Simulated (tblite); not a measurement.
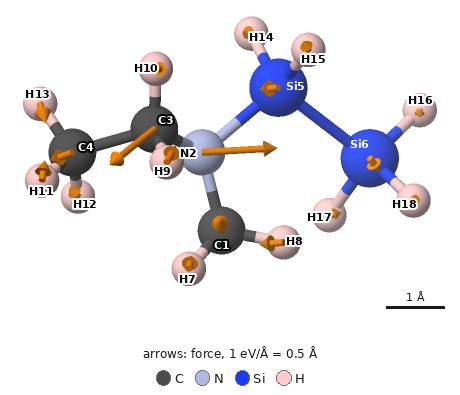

Starting geometry of C3H12NSi2 (multiplicity 2) with the computed forces as orange arrows. Style: ball-and-stick. Shown at a tilt.

Method: GFN2-xTB geometry optimisation, gas phase (tblite 0.8.0). 

> Is this structure relaxed? If not, where do the atoms go?

It isn't relaxed: the largest force vector, on C3, is 2.77 eV/Å. The final displacements have little in common with the starting forces (cosine between the two patterns 0.19). After 168 geometry steps the energy has fallen by 24.7 kcal/mol. The largest move after the best rigid fit is that of H11, 1.04 Å. Largest moves by element: H 1.04 Å, N 0.49 Å, Si 0.42 Å, C 0.40 Å. Near-neighbour distances that change, for instance: Si5–Si6 2.248 → 2.304 Å, C3–H9 1.144 → 1.096 Å, C1–N2 1.412 → 1.369 Å, N2–Si5 1.783 → 1.743 Å. Among the angles between lasting bonds that change: N2–Si5–H15 113.2° → 102.5°, H7–C1–H8 109.5° → 119.9°, N2–C3–H10 117.5° → 108.5°. Among other motions, groups turn about Si5–Si6 by about 40°, C3–C4 by about 35°. Cost: 1.3 s on 1 thread of Arm Neoverse V1, with other jobs on the host.
